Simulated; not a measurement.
# Dielectric response of RbBr (001) films, part 3 of 5

Aim: the electronic and static ε of rocksalt RbBr (001) from films of several thicknesses in a field.

Plane-wave DFT, PBE, built-in PAW (set soft_1); PAW set soft_1 (the session's first sound run).

So far. Step 8 (Field on, atoms free, 6 atoms, field -0.05 V/Å): The dipole is -0.0654 e·Å, and the gap on the mesh 4.236 eV. Step 9 (Response with the atoms relaxed, 6 atoms, units 3): The induced dipole is that of a conductor 9.97 Å thick.

## 10. Relaxation, 10 atoms, units 5

This step: plane-wave DFT, PBE, built-in PAW (set soft_1); PAW set soft_1.

System of this step: RbBr (001), 5 units. The cell holds 10 atoms: 5 Rb and 5 Br. Cell: a = 4.872 Å, b = 4.872 Å, c = 31.780 Å, α = 90.0°, β = 90.0°, γ = 90.0°. It derives from RbBr (rocksalt RbBr). Vacuum lies along c.

The next thickness, treated alike, so that differences show the interior and the faces cancel.

input.yaml

```yaml
crystal:
  lattice:
    - [4.87196572, 0.0, 0.0]
    - [0.0, 4.87196572, 0.0]
    - [0.0, 0.0, 31.78]
  atoms:
    - { symbol: Rb, position: [0.5, 0.5, 0.2831969792] }
    - { symbol: Br, position: [0.0, 0.0, 0.2831969792] }
    - { symbol: Rb, position: [0.0, 0.0, 0.3915984896] }
    - { symbol: Br, position: [0.5, 0.5, 0.3915984896] }
    - { symbol: Rb, position: [0.5, 0.5, 0.5] }
    - { symbol: Br, position: [0.0, 0.0, 0.5] }
    - { symbol: Rb, position: [0.0, 0.0, 0.6084015104] }
    - { symbol: Br, position: [0.5, 0.5, 0.6084015104] }
    - { symbol: Rb, position: [0.5, 0.5, 0.7168030208] }
    - { symbol: Br, position: [0.0, 0.0, 0.7168030208] }
kpoints:
  mp_grid: { grid: [6, 6, 1] }
hamiltonian:
  xc: pbe
  pseudopotentials: { kind: paw, paw: { folder: soft_1 } }
scf:
  occupations: { method: fixed }
  convergence: { dr2_threshold: 1.0e-09 }
efield:
  axis: 3
  dipole_correction: true
  ramp_position: 0.97
  ramp_width: 0.06
relax:
  f_tol: 0.003
  max_steps: 100
output:
  write_potential: true
  write_density: true
  volumetric_format: npy
```

On the command line:

```bash
$ dft run input.yaml --threads 4 --pin off --max-ram 8192MiB --backend cpu --events-out ev --progress --plain --runs-dir out
```

Numbers of over 12 decimals in the logs are rounded to 6 here.

Output:

```text
[...]
Crystal: 10 atoms, lattice volume = 754.332 Å³
Basis set: ecut = 420 eV, 14751 PW (Γ), exchange–correlation on 72×72×432 points (8 copies of the dense FFT grid, shifted against one another)
Bands: 50, of which v1, the nominal top of the filled ones, is band 40 counted from 1 (39 counted from 0)
Symmetry: 8 space group operations
k-points: 10 of 36
[...]
- { symbol: Rb, position: [0, 0.0, 0.388683] }
    - { symbol: Br, position: [0.500000, 0.500000, 0.389017] }
    - { symbol: Rb, position: [0.500000, 0.500000, 0.500000] }
    - { symbol: Br, position: [0, 0.0, 0.500000] }
    - { symbol: Rb, position: [0, 0.0, 0.611317] }
    - { symbol: Br, position: [0.500000, 0.500000, 0.610983] }
    - { symbol: Rb, position: [0.500000, 0.500000, 0.720577] }
    - { symbol: Br, position: [0, 0.0, 0.722076] }
[key lines of the parts left out:]
SCF converged after 7 iterations
Free energy (F): -30270.222111 eV
Fermi energy:    -2.004033 eV
Dipole field:    D = -0.000000 V/Å  (p = -0.000001 e·Å, saw-weighted, corrected)
Work function:   Φ+ = 5.8286 eV   Φ− = 5.8286 eV
```

The job ended after 35 s (4 threads of Arm Neoverse V1, shared host; peak memory 1.2 GiB).

The steps of the relaxation:

```csv
step,energy less that of the first step (eV),largest force component (eV/Å)
1,0.0000,0.0771
2,-0.0107,0.0332
3,-0.0151,0.0034
4,-0.0152,0.0003
```

The run keeps the 8 symmetry operations that it works with, so distortions that break them were not tested.

The atoms that moved most (Å):

```csv
atom,dx,dy,dz,length
Br10,0.000,0.000,0.168,0.168
Br2,0.000,0.000,-0.168,0.168
Rb1,0.000,0.000,-0.120,0.120
Rb9,0.000,0.000,0.120,0.120
Rb3,0.000,0.000,-0.093,0.093
Rb7,0.000,0.000,0.093,0.093
Br8,0.000,0.000,0.082,0.082
Br4,0.000,0.000,-0.082,0.082
```

Final coordinates:

```cif
data_structure
_symmetry_space_group_name_H-M 'P 1'
_symmetry_Int_Tables_number 1
_cell_length_a 4.8720
_cell_length_b 4.8720
_cell_length_c 31.7800
_cell_angle_alpha 90.000
_cell_angle_beta 90.000
_cell_angle_gamma 90.000
_cell_volume 754.33
loop_
_atom_site_label
_atom_site_type_symbol
_atom_site_fract_x
_atom_site_fract_y
_atom_site_fract_z
_atom_site_occupancy
Rb1 Rb 0.50000 0.50000 0.27942 1
Br2 Br 0.00000 0.00000 0.27792 1
Rb3 Rb 0.00000 0.00000 0.38868 1
Br4 Br 0.50000 0.50000 0.38902 1
Rb5 Rb 0.50000 0.50000 0.50000 1
Br6 Br 0.00000 0.00000 0.50000 1
Rb7 Rb 0.00000 0.00000 0.61132 1
Br8 Br 0.50000 0.50000 0.61098 1
Rb9 Rb 0.50000 0.50000 0.72058 1
Br10 Br 0.00000 0.00000 0.72208 1
```

The relaxation took 4 steps and lowered the energy by 0.015 eV; the largest force on the free atoms ends at 3.2e-4 eV/Å.

The gap is 4.24 eV, with the valence edge 5.83 eV and the conduction edge 1.59 eV under the upper vacuum level.

## 11. The relaxed film, single point, 10 atoms, units 5

The next thickness, treated alike, so that differences show the interior and the faces cancel.

input.yaml, the sections that differ from step 10:

```yaml
crystal:
  lattice:
    - [4.87196572, 0.0, 0.0]
    - [0.0, 4.87196572, 0.0]
    - [0.0, 0.0, 31.78]
  atoms:
    - { symbol: Rb, position: [0.5, 0.5, 0.2794225594] }
    - { symbol: Br, position: [0.0, 0.0, 0.2779244225] }
    - { symbol: Rb, position: [0.0, 0.0, 0.3886829384] }
    - { symbol: Br, position: [0.5, 0.5, 0.3890174151] }
    - { symbol: Rb, position: [0.5, 0.5, 0.4999999951] }
    - { symbol: Br, position: [0.0, 0.0, 0.5000000044] }
    - { symbol: Rb, position: [0.0, 0.0, 0.6113170515] }
    - { symbol: Br, position: [0.5, 0.5, 0.6109825957] }
    - { symbol: Rb, position: [0.5, 0.5, 0.7205774349] }
    - { symbol: Br, position: [0.0, 0.0, 0.7220755829] }
output:
  eigenvalues: true
  write_potential: true
  write_density: true
  volumetric_format: npy
  elf: true
# kpoints, hamiltonian, scf, efield: as in step 10
# relax: removed
```

Output:

```text
[...]
Crystal: 10 atoms, lattice volume = 754.332 Å³
Basis set: ecut = 420 eV, 14751 PW (Γ)
Bands: 50, of which v1, the nominal top of the filled ones, is band 40 counted from 1 (39 counted from 0)
Symmetry: 8 space group operations
k-points: 10 of 36
[...]
k-point 1: bands = [... 36 lower, -2.1577, -2.1049, -2.0730, -2.0714, 2.6091, 2.8001, 3.2453, 3.7795, ... 6 higher]
  k-point 2: bands = [... 36 lower, -2.2003, -2.1998, -2.1763, -2.1528, 3.4182, 3.4971, 3.8963, 4.3197, ... 6 higher]
  k-point 9: bands = [... 36 lower, -2.2190, -2.2190, -2.1245, -2.0912, 3.7061, 3.7061, 4.1227, 4.1227, ... 6 higher]
[key lines of the parts left out:]
SCF converged after 9 iterations
Free energy (F): -30270.222176 eV
Fermi energy:    -2.003985 eV
Dipole field:    D = -0.000000 V/Å  (p = -0.000001 e·Å, saw-weighted, corrected)
Work function:   Φ+ = 5.8286 eV   Φ− = 5.8285 eV
```

It took 13 s on 4 threads; peak memory 1.2 GiB; 50 s of CPU time.

The gap is 4.24 eV, with the valence edge 5.83 eV and the conduction edge 1.59 eV under the upper vacuum level.

## 12. Atoms held, 10 atoms, units 5, field 0.1 V/Å

input.yaml: that of step 11 with these lines changed.

```diff
@@ -23,3 +23,3 @@
   occupations: { method: fixed }
-  convergence: { dr2_threshold: 1.0e-09 }
+  convergence: { dr2_threshold: 1.0e-10 }
 efield:
@@ -29,4 +29,4 @@
   ramp_width: 0.06
+  amplitude: 0.1
 output:
-  eigenvalues: true
   write_potential: true
@@ -34,2 +34 @@
   volumetric_format: npy
-  elf: true
```

Output:

```text
[...]
Crystal: 10 atoms, lattice volume = 754.332 Å³
Basis set: ecut = 420 eV, 14751 PW (Γ)
Bands: 50, of which v1, the nominal top of the filled ones, is band 40 counted from 1 (39 counted from 0)
Symmetry: 8 space group operations
k-points: 10 of 36
[...]
k-point 0: bands = [... 36 lower, -2.0228, -1.9066, -1.7277, -1.7277, 2.0598, 2.5382, 2.9569, 3.3933, ... 6 higher]
  k-point 1: bands = [... 36 lower, -2.0884, -1.9179, -1.8880, -1.7934, 2.3857, 2.8873, 3.2458, 3.6558, ... 6 higher]
  k-point 2: bands = [... 36 lower, -2.2140, -2.1576, -1.9191, -1.8995, 3.0747, 3.6944, 3.9148, 4.2494, ... 6 higher]
  k-point 9: bands = [... 36 lower, -2.2469, -1.9671, -1.9671, -1.8331, 3.6447, 3.6447, 4.1343, 4.1343, ... 6 higher]
[key lines of the parts left out:]
SCF converged after 11 iterations
Free energy (F): -30270.229178 eV
Fermi energy:    -1.727713 eV
Dipole field:    D = 0.033597 V/Å  (p = 0.140055 e·Å, saw-weighted, corrected)
```

Wall time 14 s (4 threads); peak memory 1.2 GiB.

The dipole is 0.140 e·Å, and the gap on the mesh 3.787 eV.

## 13. Single point, 10 atoms, units 5, field -0.1 V/Å

input.yaml: that of step 12 with these lines changed.

```diff
@@ -29,3 +29,3 @@
   ramp_width: 0.06
-  amplitude: 0.1
+  amplitude: -0.1
 output:
```

Output:

```text
[...]
Crystal: 10 atoms, lattice volume = 754.332 Å³
Basis set: ecut = 420 eV, 14751 PW (Γ)
Bands: 50, of which v1, the nominal top of the filled ones, is band 40 counted from 1 (39 counted from 0)
Symmetry: 8 space group operations
k-points: 10 of 36
[...]
k-point 0: bands = [... 36 lower, -2.0228, -1.9066, -1.7277, -1.7277, 2.0598, 2.5382, 2.9569, 3.3933, ... 6 higher]
  k-point 1: bands = [... 36 lower, -2.0884, -1.9179, -1.8880, -1.7934, 2.3857, 2.8873, 3.2458, 3.6558, ... 6 higher]
  k-point 2: bands = [... 36 lower, -2.2140, -2.1576, -1.9191, -1.8995, 3.0747, 3.6944, 3.9148, 4.2494, ... 6 higher]
  k-point 9: bands = [... 36 lower, -2.2469, -1.9671, -1.9671, -1.8331, 3.6447, 3.6447, 4.1343, 4.1343, ... 6 higher]
[key lines of the parts left out:]
SCF converged after 11 iterations
Free energy (F): -30270.229178 eV
Fermi energy:    -1.727718 eV
Dipole field:    D = -0.033597 V/Å  (p = -0.140056 e·Å, saw-weighted, corrected)
```

Run time: 14 s. Hardware: 4 threads; peak memory 1.2 GiB.

The dipole is -0.140 e·Å, and the gap on the mesh 3.787 eV.

## 14. Response with the atoms held, 10 atoms, units 5

This step: plane-wave DFT, PBE, built-in PAW (set soft_1); response to a field along the normal, atoms held; PAW set soft_1.

Local field over the applied field, running mean. From the potentials at -0.1 and 0.1 V/Å; running mean over 3.445 Å, taken twice. Table of local field over applied field by z:

```csv
z (Å),local field over applied field
4,0.912
5,0.956
6,0.857
7,0.703
8,0.546
9,0.439
10,0.400
11,0.396
12,0.399
13,0.402
14,0.403
15,0.403
16,0.403
17,0.403
18,0.403
19,0.401
20,0.398
21,0.396
22,0.404
23,0.457
24,0.577
25,0.739
26,0.884
27,0.968
```

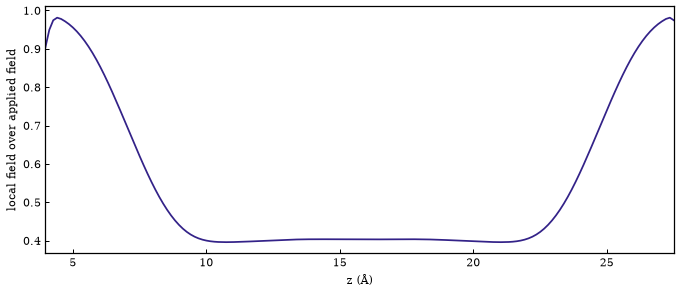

Local field over applied field against z.

The induced dipole is that of a conductor 10.68 Å thick.

## 15. Field on, atoms free, 10 atoms, units 5, field 0.05 V/Å

This step: plane-wave DFT, PBE, built-in PAW (set soft_1); PAW set soft_1.

The same pair of relaxations in the field for this thickness.

input.yaml: that of step 13 with these lines changed.

```diff
@@ -29,3 +29,6 @@
   ramp_width: 0.06
-  amplitude: -0.1
+  amplitude: 0.05
+relax:
+  f_tol: 0.0006
+  max_steps: 70
 output:
```

Output:

```text
[...]
Crystal: 10 atoms, lattice volume = 754.332 Å³
Basis set: ecut = 420 eV, 14751 PW (Γ), exchange–correlation on 72×72×432 points (8 copies of the dense FFT grid, shifted against one another)
Bands: 50, of which v1, the nominal top of the filled ones, is band 40 counted from 1 (39 counted from 0)
Symmetry: 8 space group operations
k-points: 10 of 36
[...]
- { symbol: Br, position: [0, 0.0, 0.277539] }
    - { symbol: Rb, position: [0, 0.0, 0.388807] }
    - { symbol: Br, position: [0.500000, 0.500000, 0.388885] }
    - { symbol: Rb, position: [0.500000, 0.500000, 0.500232] }
    - { symbol: Br, position: [0, 0.0, 0.499774] }
    - { symbol: Rb, position: [0, 0.0, 0.611473] }
    - { symbol: Br, position: [0.500000, 0.500000, 0.610879] }
    - { symbol: Rb, position: [0.500000, 0.500000, 0.720938] }
    - { symbol: Br, position: [0, 0.0, 0.721764] }
[key lines of the parts left out:]
SCF converged after 7 iterations
Free energy (F): -30270.224701 eV
Fermi energy:    -1.958324 eV
Dipole field:    D = 0.024858 V/Å  (p = 0.103627 e·Å, saw-weighted, corrected)
```

The job ended after 27 s (4 threads; peak memory 1.1 GiB; 1.8 min of CPU time).

The steps of the relaxation:

```csv
step,energy less that of the first step (eV),largest force component (eV/Å)
1,0.0000,0.0232
2,-0.0007,0.0099
3,-0.0008,0.0005
```

The run keeps the 8 symmetry operations that it works with, so distortions that break them were not tested.

The atoms that moved most (Å):

```csv
atom,dx,dy,dz,length
Br2,0.000,0.000,-0.012,0.012
Rb9,0.000,0.000,0.011,0.011
Br10,0.000,0.000,-0.010,0.010
Rb1,0.000,0.000,0.009,0.009
Rb5,0.000,0.000,0.007,0.007
Br6,0.000,0.000,-0.007,0.007
```

Final coordinates:

```cif
data_structure
_symmetry_space_group_name_H-M 'P 1'
_symmetry_Int_Tables_number 1
_cell_length_a 4.8720
_cell_length_b 4.8720
_cell_length_c 31.7800
_cell_angle_alpha 90.000
_cell_angle_beta 90.000
_cell_angle_gamma 90.000
_cell_volume 754.33
loop_
_atom_site_label
_atom_site_type_symbol
_atom_site_fract_x
_atom_site_fract_y
_atom_site_fract_z
_atom_site_occupancy
Rb1 Rb 0.50000 0.50000 0.27971 1
Br2 Br 0.00000 0.00000 0.27754 1
Rb3 Rb 0.00000 0.00000 0.38881 1
Br4 Br 0.50000 0.50000 0.38889 1
Rb5 Rb 0.50000 0.50000 0.50023 1
Br6 Br 0.00000 0.00000 0.49977 1
Rb7 Rb 0.00000 0.00000 0.61147 1
Br8 Br 0.50000 0.50000 0.61088 1
Rb9 Rb 0.50000 0.50000 0.72094 1
Br10 Br 0.00000 0.00000 0.72176 1
```

The relaxation took 3 steps and lowered the energy by 8.4e-4 eV; the largest force on the free atoms ends at 4.8e-4 eV/Å.

The dipole is 0.104 e·Å, and the gap on the mesh 4.180 eV.

## 16. Relaxing in the field, 10 atoms, units 5, field -0.05 V/Å

The opposite sign, again from the field-free geometry; the difference of the two cancels what relaxes without a field.

input.yaml: that of step 15 with these lines changed.

```diff
@@ -29,3 +29,3 @@
   ramp_width: 0.06
-  amplitude: 0.05
+  amplitude: -0.05
 relax:
```

Output:

```text
[...]
Crystal: 10 atoms, lattice volume = 754.332 Å³
Basis set: ecut = 420 eV, 14751 PW (Γ), exchange–correlation on 72×72×432 points (8 copies of the dense FFT grid, shifted against one another)
Bands: 50, of which v1, the nominal top of the filled ones, is band 40 counted from 1 (39 counted from 0)
Symmetry: 8 space group operations
k-points: 10 of 36
[...]
- { symbol: Br, position: [0, 0.0, 0.278236] }
    - { symbol: Rb, position: [0, 0.0, 0.388527] }
    - { symbol: Br, position: [0.500000, 0.500000, 0.389121] }
    - { symbol: Rb, position: [0.500000, 0.500000, 0.499768] }
    - { symbol: Br, position: [0, 0.0, 0.500226] }
    - { symbol: Rb, position: [0, 0.0, 0.611193] }
    - { symbol: Br, position: [0.500000, 0.500000, 0.611115] }
    - { symbol: Rb, position: [0.500000, 0.500000, 0.720291] }
    - { symbol: Br, position: [0, 0.0, 0.722461] }
[key lines of the parts left out:]
SCF converged after 7 iterations
Free energy (F): -30270.224701 eV
Fermi energy:    -1.958325 eV
Dipole field:    D = -0.024858 V/Å  (p = -0.103627 e·Å, saw-weighted, corrected)
```

It took 26 s on 4 threads; peak memory 1.2 GiB.

Relaxation path:

```csv
step,energy less that of the first step (eV),largest force component (eV/Å)
1,0.0000,0.0232
2,-0.0007,0.0099
3,-0.0008,0.0005
```

Forces are held to the 8 operations that the run works with; a distortion that breaks them can't arise in this run.

The atoms that moved most (Å):

```csv
atom,dx,dy,dz,length
Br10,0.000,0.000,0.012,0.012
Rb1,0.000,0.000,-0.011,0.011
Br2,0.000,0.000,0.010,0.010
Rb9,0.000,0.000,-0.009,0.009
Rb5,0.000,0.000,-0.007,0.007
Br6,0.000,0.000,0.007,0.007
```

The relaxation took 3 steps and lowered the energy by 8.4e-4 eV; the largest force on the free atoms ends at 4.8e-4 eV/Å.

The dipole is -0.104 e·Å, and the gap on the mesh 4.180 eV.

## 17. Response with the atoms relaxed, 10 atoms, units 5

This step: plane-wave DFT, PBE, built-in PAW (set soft_1); response to a field along the normal, atoms relaxed; PAW set soft_1.

The local field over applied field oscillates, so the rows of the table below give means over windows of 2.5 Å about each position, cut where the curve ends. Its maxima inside the range that stand out by 2 % of the span (Å: value): 4.3: 0.968, 12.5: 0.217, 19.3: 0.217. Its minima: 9.1: 0.0433, 15.9: 0.121, 22.7: 0.0433.

Local field over the applied field, running mean. From the potentials at -0.05 and 0.05 V/Å; running mean over 3.445 Å, taken twice. Local field over applied field against z; means over each step:

```csv
z (Å),local field over applied field
5.0,0.895
7.5,0.389
10.0,0.0791
12.5,0.187
15.0,0.153
17.5,0.173
20.0,0.164
22.5,0.0966
25.0,0.568
27.5,0.936
```

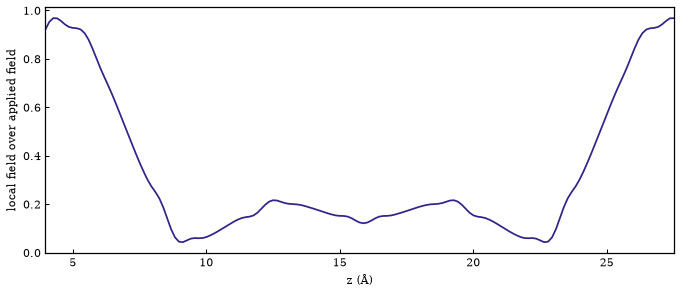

Local field over applied field, plotted against z.

The induced dipole is that of a conductor 15.80 Å thick.

(Part 3 of 5 ends here.)

[Logs are printed without paths, hosts, clocks, repeated set-up lines and the standing remarks that a program may print on its own settings, such as how far it seeks lower states.]

[Hosts, paths, dates, database ids (printed as entryN), source tags and the programs' standing remarks are cut or masked in the printed files.]

[Maps of the electrostatic potential energy from the program leave out the sawtooth potential of an applied field or a dipole correction, so their vacuum need not be flat; planar profiles and work functions include it.]
